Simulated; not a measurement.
# 1T-SnF2 monolayer in a perpendicular field, part 2 of 3

Aim: how the 1T-SnF2 monolayer screens a field along its normal, and what the field does to its bands. A positive field points along +c.

Plane-wave DFT, RPBE-D3(BJ), built-in PAW (the session's first sound run).

So far, gap on the k-mesh (eV): step 2 (relaxation) 2.41.

### 3. Single point, field 0

A sawtooth potential applies the field, turning back in the middle of the vacuum. With the dipole correction the typed value is the field outside the slab. The induced dipole is small, so the SCF threshold is tight.

The cell differs from the one that the last finished run ended in (c 28.350 → 20.182 Å).

input.yaml reads:

```yaml
crystal:
  lattice:
    - [3.7577731082, 0.0, 0.0]
    - [-1.8788865541, 3.2543269734, 0.0]
    - [0.0, 0.0, 20.1818482313]
  atoms:
    - { symbol: F, position: [0.6666666667, 0.3333333333, 0.445945282] }
    - { symbol: Sn, position: [0.0, 0.0, 0.5] }
    - { symbol: F, position: [0.3333333333, 0.6666666667, 0.554054718] }
kpoints:
  mp_grid: { grid: [18, 18, 1] }
  band_path:
    path: [[0, 0, 0], [0.5, 0, 0], [0.33333333, 0.33333333, 0], [0, 0, 0]]
    npoints: 16
hamiltonian:
  xc: rpbe
  dispersion: d3bj
scf:
  occupations: { method: fermi_dirac, width: 0.05 }
  convergence: { dr2_threshold: 1.0e-10 }
efield:
  axis: 3
  dipole_correction: true
  ramp_position: 0.97
  ramp_width: 0.06
  amplitude: 0
output:
  dos: { projected: true, e_range: [-6, 5] }
  bader: true
  write_potential: true
  write_density: true
  volumetric_format: npy
  elf: true
```

On the command line:

```console
$ dft run input.yaml --threads 2 --pin off --max-ram 3072MiB --backend cpu --events-out ev --progress --plain --runs-dir out
```

Numbers of over 12 decimals in the logs are rounded to 6 here.

The program printed:

```text
[...]
Crystal: 3 atoms, lattice volume = 246.804 Å³
Basis set: ecut = 420 eV, 4855 PW (Γ)
Bands: 18, of which v1, the nominal top of the filled ones, is band 14 counted from 1 (13 counted from 0)
Symmetry: 6 space group operations
k-points: 37 of 324 (time reversal used)
[...]
SCF iter   1: F=—  HF=-7655.592265 eV  |F-HF|=—  |Δ(HF+E_count)|=         —  Δρ=3.77e-3  dr2=3.44e-2  ethr=1.77e-3  p=0.000 e·Å  D=7.41e-14 V/Å  ΔV_dip=-0.00 eV  dr2_dipole=7.11e-12  V_vac-E_F(+/−)=4.95/4.95 eV  ⟨swp⟩=6.5  Hψ=3688  notcnv=0
efield: sawtooth ramp at fractional position 0.9700 (set: `efield.ramp_position`, or a place that a band, a saddle search or an elastic batch's reference lends), width 0.0600; the density the first Hamiltonian is built on has a dipole p = 0.000 e·Å; the dipole correction subtracts the counter field D = 7.41e-14 V/Å, which shifts the + side's vacuum level by -0.00 eV against the − side's; the planar-averaged density in the ramp window peaks in size at 5.9e-6 e/Å³
[...]
SCF iter   2: F=—  HF=-7655.588741 eV  |F-HF|=—  |Δ(HF+E_count)|=   3.52e-3  Δρ=3.24e-3  dr2=1.33e-2  ethr=1.23e-4  p=-0.000 e·Å  D=-1.61e-6 V/Å  ΔV_dip=0.00 eV  dr2_dipole=2.82e-11  V_vac-E_F(+/−)=4.89/4.89 eV  ⟨swp⟩=2.0  Hψ=1628  notcnv=0
[...]
SCF iter  10: F=-7655.586197 eV  HF=-7655.586197 eV  |F-HF|=4.73e-11  |Δ(HF+E_count)|=  2.17e-10  Δρ=9.38e-8  dr2=1.10e-11  ethr=1.00e-12  p=0.000 e·Å  D=1.81e-7 V/Å  ΔV_dip=-0.00 eV  dr2_dipole=1.51e-15  V_vac-E_F(+/−)=4.91/4.91 eV  ⟨swp⟩=3.0  Hψ=2526  notcnv=0
SCF 1 converged in 10 iterations: F = -7655.586197 eV  dr2 = 1.10e-11
[...]
NSCF: frozen V_eff on 49 k-points
efield: sawtooth ramp at fractional position 0.9700 (kept from the solve that this one continues, or follows in the run), width 0.0600; the density the first Hamiltonian is built on has a dipole p = 0.000 e·Å; the dipole correction subtracts the counter field D = 1.81e-7 V/Å, which shifts the + side's vacuum level by -0.00 eV against the − side's; the planar-averaged density in the ramp window peaks in size at 4.8e-8 e/Å³
[...]
SCF converged after 10 iterations
Free energy (F): -7655.586197 eV
[...]
Internal energy: -7655.586197 eV  (E = F + TS)
E sigma→0 (E₀):  -7655.586197 eV
Fermi energy:    -2.435246 eV
Dipole field:    D = 0.000000 V/Å  (p = 0.000000 e·Å, saw-weighted, corrected)
Work function:   Φ+ = 4.9121 eV   Φ− = 4.9121 eV
Levels:          The Fermi level and band energies are counted from a zero that moves with the ramp; work functions are not
[...]
--- Band table (eV; the first three rows and the last of 37) ---
  k-point 0: bands = [... 10 lower, -7.3225, -7.3225, -6.8820, -5.6556, -1.2679, 1.9840, 2.3784, 2.7018]
  k-point 1: bands = [... 10 lower, -7.2958, -7.2704, -6.8715, -5.5910, -1.2081, 2.0044, 2.4210, 2.7112]
  k-point 2: bands = [... 10 lower, -7.2906, -7.2131, -6.8511, -5.4143, -1.0372, 2.0147, 2.5481, 2.5841]
  k-point 36: bands = [... 10 lower, -7.7482, -6.8798, -6.8798, -3.6770, 1.2552, 1.2552, 1.2763, 5.6997]
--- Bader charges: 3 sites ---
  site symbol  charge [e]  shift [e]
     0      F     -0.8043     0.0003
     1     Sn      1.6087     0.0007
     2      F     -0.8043     0.0003
  estimated error of the sums over rays = 1.5e-4 e
```

It took 57 s on 2 threads of Arm Neoverse N1, shared host; peak memory 0.5 GiB.

This step gave:

* dipole along the normal: 1.83e-7 e·Å
* gap along the path: 2.409 eV
* smallest direct gap along the path: 3.705 eV
* ionisation energy, upper face: 6.154 eV
* electron affinity, upper face: 3.745 eV
* gap, the smaller of path and mesh: 2.409 eV

Running mean over a fixed 2.5 Å (it still follows the layers) of the planar mean; the ramp of the sawtooth is left out. Table of electron's electrostatic potential energy less the Fermi level by z:

```
z (Å)  electron's electrostatic potential energy less the Fermi level (eV)
    3                                                                 4.91
    4                                                                 4.91
    5                                                                 4.91
    6                                                                 4.91
    7                                                                 4.79
    8                                                                 2.36
    9                                                               -0.938
   10                                                                -3.90
   11                                                                -1.48
   12                                                                 1.60
   13                                                                 4.67
   14                                                                 4.90
   15                                                                 4.91
   16                                                                 4.91
   17                                                                 4.91
```

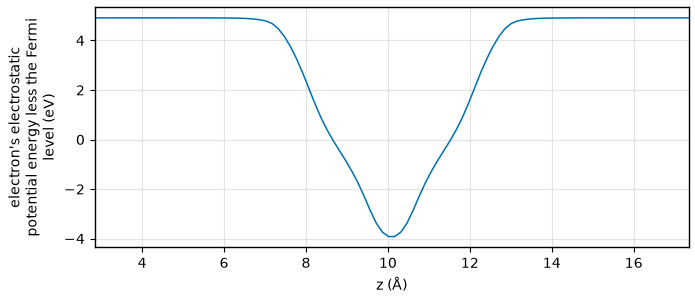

Electron's electrostatic potential energy less the Fermi level against z.

The density of states has structure finer than the step of the table below, so its rows give means over 0.5 eV, whole bins alone (the curve runs from -6 to 3.15 eV). Peaks (eV: height): -5.97: 10.9, -4.87: 17.7, -4.65: 14.7, -4.40: 47.7.

Table of density of states by energy, zero at the Fermi level of the run, which the smearing sets inside the gap; means over each step:

```
energy (eV)  density of states (states/eV a cell)
       -5.5                                  3.79
       -5.0                                  4.86
       -4.5                                  7.59
       -4.0                                     0
       -3.5                                     0
       -3.0                                 0.378
       -2.5                                 0.589
       -2.0                                 0.963
       -1.5                                  2.11
       -1.0                                0.0330
       -0.5                                     0
        0.0                                     0
        0.5                                     0
        1.0                                0.0563
        1.5                                 0.428
        2.0                                 0.702
        2.5                                  1.91
```

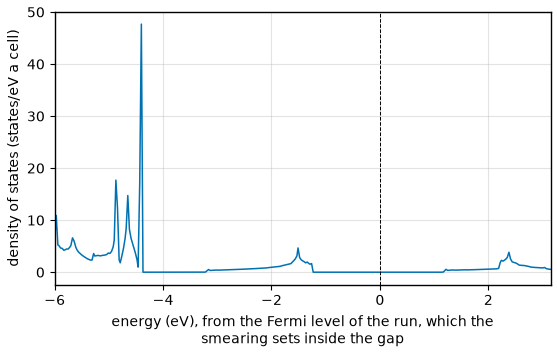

Density of states against energy.

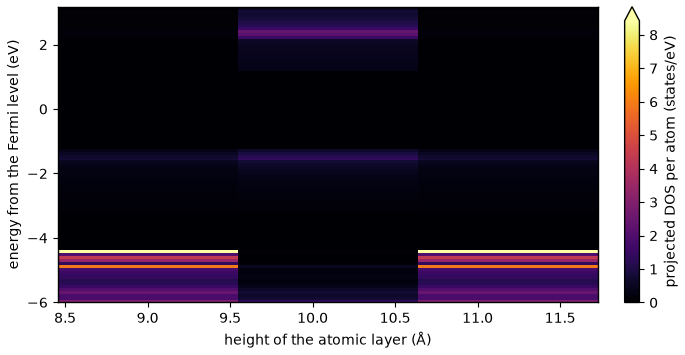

Projected DOS per atom over height of the atomic layer and energy from the Fermi level. Layers: F Sn F from below.

The electronic bands at the labelled points (eV, zero at the Fermi level of the run, which the smearing sets inside the gap):

```
point  band 11  band 12  band 13  band 14  band 15  band 16  band 17  band 18
    Γ    -4.89    -4.89    -4.45    -3.22     1.17     4.42     4.81     5.14
    M    -4.81    -4.65    -4.43    -1.51     2.19     3.75     5.71     6.94
    K    -5.31    -4.44    -4.44    -1.24     3.69     3.69     3.71     8.13
    Γ    -4.89    -4.89    -4.45    -3.22     1.17     4.42     4.81     5.14
```

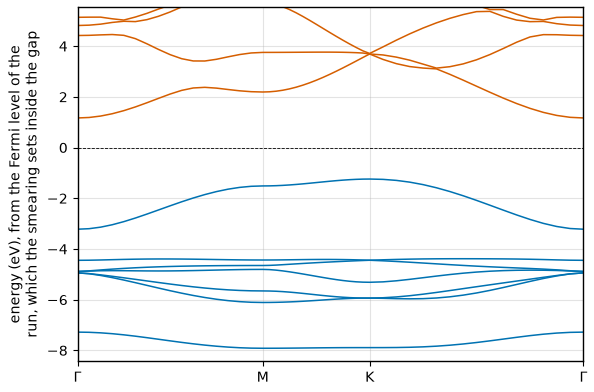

Electronic bands along the path; lines of filled and empty bands in two colours.

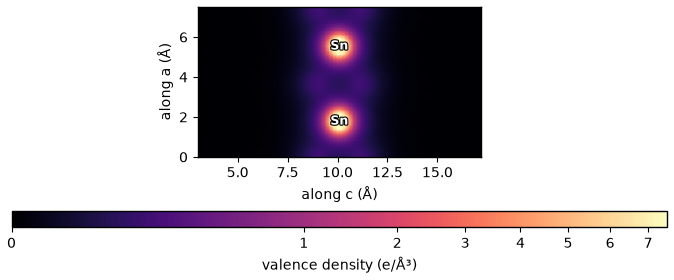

Valence density in the ca plane at fractional y = 0.000, with atoms of Sn within 0.2 Å of it. It is the smooth field of the valence electrons, not physical close to the nuclei. The map starts off the cell's origin, so that atoms lie inside it. The colour scale is stretched toward low values. The far vacuum is left out of the map.

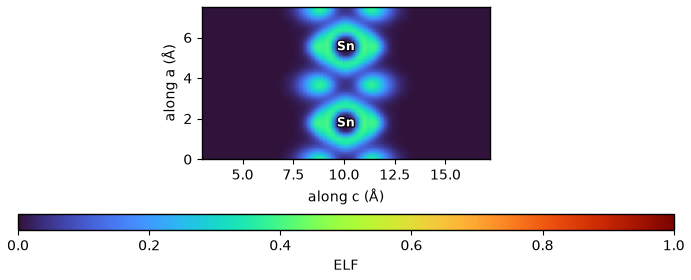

ELF in the ca plane at fractional y = 0.000, with atoms of Sn within 0.2 Å of it. It is the smooth field of the valence electrons, not physical close to the nuclei. The map starts off the cell's origin, so that atoms lie inside it. The far vacuum is left out of the map.

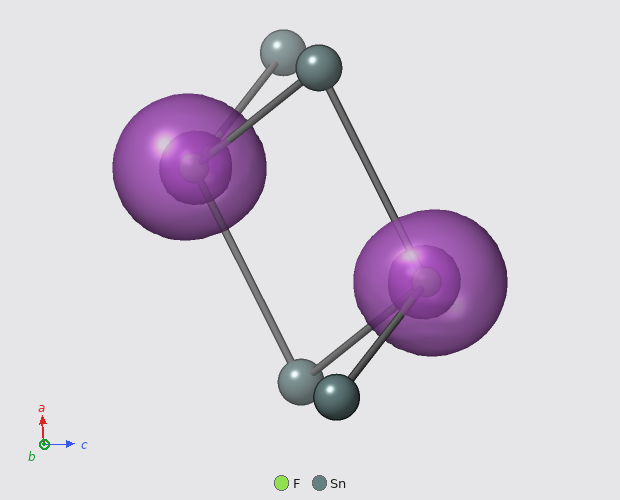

Surface of ELF = 0.75.

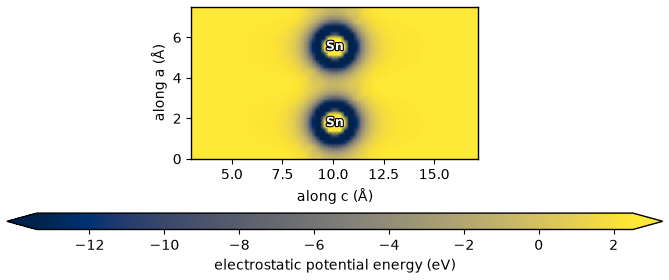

Electrostatic potential energy in the ca plane at fractional y = 0.000, with atoms of Sn within 0.2 Å of it. With pseudopotentials it is smooth inside the atoms' cores, unlike the true potential. The map starts off the cell's origin, so that atoms lie inside it. The far vacuum is left out of the map.

The gap is 2.41 eV, with the valence edge 6.15 eV and the conduction edge 3.74 eV under the upper vacuum level.

### 4. Atoms held, field 0.03 V/Å

input.yaml, as its differences from that of step 3:

```diff
@@ -25,6 +25,4 @@
   ramp_width: 0.06
-  amplitude: 0
+  amplitude: 0.03
 output:
-  dos: { projected: true, e_range: [-6, 5] }
-  bader: true
   write_potential: true
@@ -32,2 +30 @@
   volumetric_format: npy
-  elf: true
```

The program printed:

```text
[...]
Crystal: 3 atoms, lattice volume = 246.804 Å³
Basis set: ecut = 420 eV, 4855 PW (Γ)
Bands: 18, of which v1, the nominal top of the filled ones, is band 14 counted from 1 (13 counted from 0)
Symmetry: 6 space group operations
k-points: 37 of 324 (time reversal used)
[...]
--- Band table (eV; the first three rows and the last of 37) ---
  k-point 0: bands = [... 10 lower, -7.3218, -7.3218, -6.8821, -5.6556, -1.2680, 1.9639, 2.3917, 2.6878]
  k-point 1: bands = [... 10 lower, -7.2956, -7.2702, -6.8716, -5.5910, -1.2082, 1.9862, 2.4305, 2.7013]
  k-point 2: bands = [... 10 lower, -7.2905, -7.2130, -6.8511, -5.4143, -1.0373, 2.0046, 2.5068, 2.6284]
  k-point 36: bands = [... 10 lower, -7.7482, -6.8835, -6.8761, -3.6770, 1.2551, 1.2551, 1.2762, 5.6673]
[key lines of the parts left out:]
SCF converged after 11 iterations
Free energy (F): -7655.586283 eV
Fermi energy:    -2.435308 eV
Dipole field:    D = 0.004186 V/Å  (p = 0.005710 e·Å, saw-weighted, corrected)
```

Run time: 46 s. Hardware: 2 threads; peak memory 0.49 GiB; 53 s of CPU time.

The dipole is 0.00571 e·Å, and the gap 2.409 eV.

### 5. Single point, field -0.03 V/Å

input.yaml, as its differences from that of step 4:

```diff
@@ -25,3 +25,3 @@
   ramp_width: 0.06
-  amplitude: 0.03
+  amplitude: -0.03
 output:
```

The program printed:

```text
[...]
Crystal: 3 atoms, lattice volume = 246.804 Å³
Basis set: ecut = 420 eV, 4855 PW (Γ)
Bands: 18, of which v1, the nominal top of the filled ones, is band 14 counted from 1 (13 counted from 0)
Symmetry: 6 space group operations
k-points: 37 of 324 (time reversal used)
[...]
--- Band table (eV; the first three rows and the last of 37) ---
  k-point 0: bands = [... 10 lower, -7.3218, -7.3218, -6.8821, -5.6556, -1.2680, 1.9639, 2.3917, 2.6878]
  k-point 1: bands = [... 10 lower, -7.2956, -7.2702, -6.8716, -5.5910, -1.2082, 1.9862, 2.4305, 2.7013]
  k-point 2: bands = [... 10 lower, -7.2905, -7.2130, -6.8511, -5.4143, -1.0373, 2.0046, 2.5068, 2.6284]
  k-point 36: bands = [... 10 lower, -7.7482, -6.8835, -6.8761, -3.6770, 1.2551, 1.2551, 1.2762, 5.6673]
[key lines of the parts left out:]
SCF converged after 11 iterations
Free energy (F): -7655.586283 eV
Fermi energy:    -2.435308 eV
Dipole field:    D = -0.004187 V/Å  (p = -0.005710 e·Å, saw-weighted, corrected)
```

Wall time 42 s (2 threads); peak memory 0.5 GiB; 52 s of CPU time.

The dipole is -0.00571 e·Å, and the gap 2.409 eV.

### 6. Atoms held, field 0.15 V/Å

input.yaml, as its differences from that of step 5:

```diff
@@ -25,3 +25,3 @@
   ramp_width: 0.06
-  amplitude: -0.03
+  amplitude: 0.15
 output:
```

The program printed:

```text
[...]
Crystal: 3 atoms, lattice volume = 246.804 Å³
Basis set: ecut = 420 eV, 4855 PW (Γ)
Bands: 18, of which v1, the nominal top of the filled ones, is band 14 counted from 1 (13 counted from 0)
Symmetry: 6 space group operations
k-points: 37 of 324 (time reversal used)
[...]
--- Band table (eV; the first three rows and the last of 37) ---
  k-point 0: bands = [... 10 lower, -7.3099, -7.3099, -6.8837, -5.6555, -1.2702, 1.6499, 2.3774, 2.6631]
  k-point 1: bands = [... 10 lower, -7.2913, -7.2661, -6.8731, -5.5910, -1.2105, 1.6859, 2.3894, 2.6958]
  k-point 2: bands = [... 10 lower, -7.2887, -7.2112, -6.8522, -5.4145, -1.0396, 1.7787, 2.3228, 2.7355]
  k-point 36: bands = [... 10 lower, -7.7488, -6.8984, -6.8616, -3.6777, 1.2542, 1.2543, 1.2749, 5.5202]
[key lines of the parts left out:]
SCF converged after 12 iterations
Free energy (F): -7655.588339 eV
Fermi energy:    -2.436775 eV
Dipole field:    D = 0.020938 V/Å  (p = 0.028558 e·Å, saw-weighted, corrected)
```

Elapsed: 39 s, on 2 threads; peak memory 0.49 GiB.

The dipole is 0.0286 e·Å, and the gap 2.408 eV.

### 7. Single point, field 0.25 V/Å

input.yaml, as its differences from that of step 6:

```diff
@@ -25,3 +25,3 @@
   ramp_width: 0.06
-  amplitude: 0.15
+  amplitude: 0.25
 output:
```

The program printed:

```text
[...]
Crystal: 3 atoms, lattice volume = 246.804 Å³
Basis set: ecut = 420 eV, 4855 PW (Γ)
Bands: 18, of which v1, the nominal top of the filled ones, is band 14 counted from 1 (13 counted from 0)
Symmetry: 6 space group operations
k-points: 37 of 324 (time reversal used)
[...]
--- Band table (eV; the first three rows and the last of 37) ---
  k-point 0: bands = [... 10 lower, -7.2948, -7.2948, -6.8867, -5.6554, -1.2744, 1.2610, 2.0817, 2.8413]
  k-point 1: bands = [... 10 lower, -7.2839, -7.2591, -6.8758, -5.5910, -1.2147, 1.3019, 2.1072, 2.7996]
  k-point 2: bands = [... 10 lower, -7.2855, -7.2078, -6.8542, -5.4148, -1.0440, 1.4211, 2.1299, 2.5826]
  k-point 36: bands = [... 10 lower, -7.7498, -6.9110, -6.8498, -3.6791, 1.2525, 1.2527, 1.2725, 5.3711]
[key lines of the parts left out:]
SCF converged after 12 iterations
Free energy (F): -7655.592147 eV
Fermi energy:    -2.439530 eV
Dipole field:    D = 0.034904 V/Å  (p = 0.047606 e·Å, saw-weighted, corrected)
```

The job ended after 42 s (2 threads; peak memory 0.49 GiB; 53 s of CPU time).

The dipole is 0.0476 e·Å, and the gap 2.405 eV.

### 8. Atoms held, field -0.25 V/Å

input.yaml, as its differences from that of step 7:

```diff
@@ -25,4 +25,6 @@
   ramp_width: 0.06
-  amplitude: 0.25
+  amplitude: -0.25
 output:
+  dos: { projected: true, e_range: [-6, 5] }
+  bader: true
   write_potential: true
@@ -30 +32,2 @@
   volumetric_format: npy
+  elf: true
```

The program printed:

```text
[...]
Crystal: 3 atoms, lattice volume = 246.804 Å³
Basis set: ecut = 420 eV, 4855 PW (Γ)
Bands: 18, of which v1, the nominal top of the filled ones, is band 14 counted from 1 (13 counted from 0)
Symmetry: 6 space group operations
k-points: 37 of 324 (time reversal used)
[...]
k-point 2: bands = [... 10 lower, -7.2855, -7.2078, -6.8542, -5.4148, -1.0440, 1.4211, 2.1299, 2.5826]
  k-point 36: bands = [... 10 lower, -7.7498, -6.9110, -6.8498, -3.6791, 1.2525, 1.2527, 1.2725, 5.3711]
--- Bader charges: 3 sites ---
  site symbol  charge [e]  shift [e]
     0      F     -0.7991     0.0003
     1     Sn      1.6087     0.0007
     2      F     -0.8096     0.0003
  estimated error of the sums over rays = 2.0e-4 e
[key lines of the parts left out:]
SCF converged after 12 iterations
Free energy (F): -7655.592147 eV
Fermi energy:    -2.439530 eV
Dipole field:    D = -0.034903 V/Å  (p = -0.047605 e·Å, saw-weighted, corrected)
```

Elapsed: 76 s, on 2 threads; peak memory 0.49 GiB.

The dipole is -0.0476 e·Å, and the gap 2.405 eV.

### 9. Response, atoms held

This step: plane-wave DFT, RPBE-D3(BJ), built-in PAW; response to a field along the normal, atoms held.

The dipoles give the slope, and the difference of two potentials shows where the field is screened.

This step gave:

```
equivalent conductor thickness p/(ε₀AE) : 2.816 Å
distance between the outer atoms        : 2.182 Å
```

The dipole of the cell by applied field:

```
applied field (V/Å)  dipole of the cell (e·Å)
             -0.250                   -0.0476
             -0.030                  -0.00571
              0.000                    1.8e-7
              0.030                   0.00571
              0.150                    0.0286
              0.250                    0.0476
```

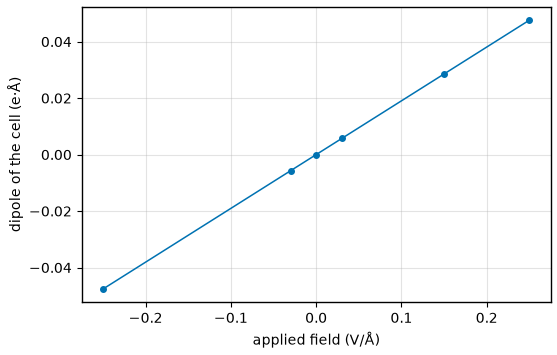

Dipole of the cell against applied field.

Local field over the applied field, running mean. From the potentials at -0.03 and 0.03 V/Å; running mean over 2.5 Å. The local field over applied field by z:

```
z (Å)  local field over applied field
    5                           0.999
    6                           0.994
    7                           0.945
    8                           0.737
    9                           0.398
   10                           0.184
   11                           0.341
   12                           0.678
   13                           0.922
   14                           0.991
   15                           0.999
   16                           1.000
```

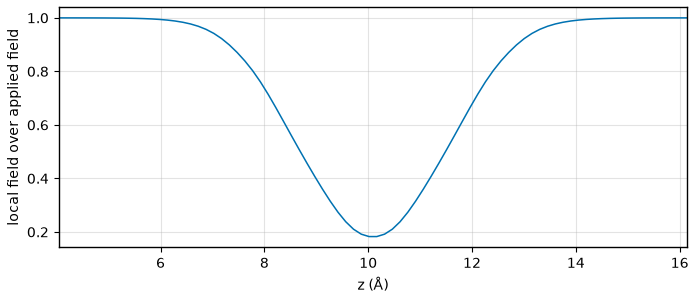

Local field over applied field, plotted against z.

The induced electron density oscillates, so the rows of the table below give means over windows of 1 Å about each position, cut where the curve ends. Its maxima inside the range that stand out by 2 % of the span (Å: e/Å³ per V/Å): 8.4: 0.00284, 9.1: 0.00366, 10.3: 8.0e-5, 11.5: -0.00235. Its minima: 8.7: 0.00235, 9.9: -8.0e-5, 11.1: -0.00366, 11.8: -0.00284.

Electrons, planar mean, per unit field. Induced electron density against z; means over each step:

```
z (Å)  induced electron density (e/Å³ per V/Å)
    5                                   2.3e-6
    6                                   3.1e-5
    7                                   3.1e-4
    8                                  0.00186
    9                                  0.00267
   10                                   1.4e-4
   11                                 -0.00234
   12                                 -0.00217
   13                                  -4.6e-4
   14                                  -4.9e-5
   15                                  -3.7e-6
   16                                  -3.7e-7
```

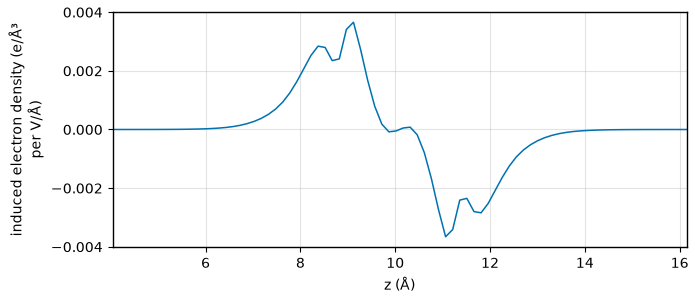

Induced electron density, plotted against z.

The smaller of the gaps on the path and on the k-mesh, counted as 0 under 0.03 eV. The gap stays at 2.41 eV for applied field from -0.25 to 0.25 V/Å.

By hand: between -0.03 and 0.03 V/Å the dipole changes by 0.01142 e·Å, a slope of 0.1903 e·Å²/V. A perfect conductor of thickness t has p = ε₀AEt, so t = 180.95 × 0.1903 / 12.229 = 2.82 Å (e/ε₀ = 180.95 V·Å, A in Å²).

The induced dipole is that of a conductor 2.82 Å thick.

(Continued in part 3 of 3.)

[Logs are printed without paths, hosts, clocks, repeated set-up lines and the standing remarks that a program may print on its own settings, such as how far it seeks lower states.]

[Hosts, paths, dates, database ids (printed as entryN), source tags and the programs' standing remarks are cut or masked in the printed files.]

[Maps of the electrostatic potential energy from the program leave out the sawtooth potential of an applied field or a dipole correction, so their vacuum need not be flat; planar profiles and work functions include it.]
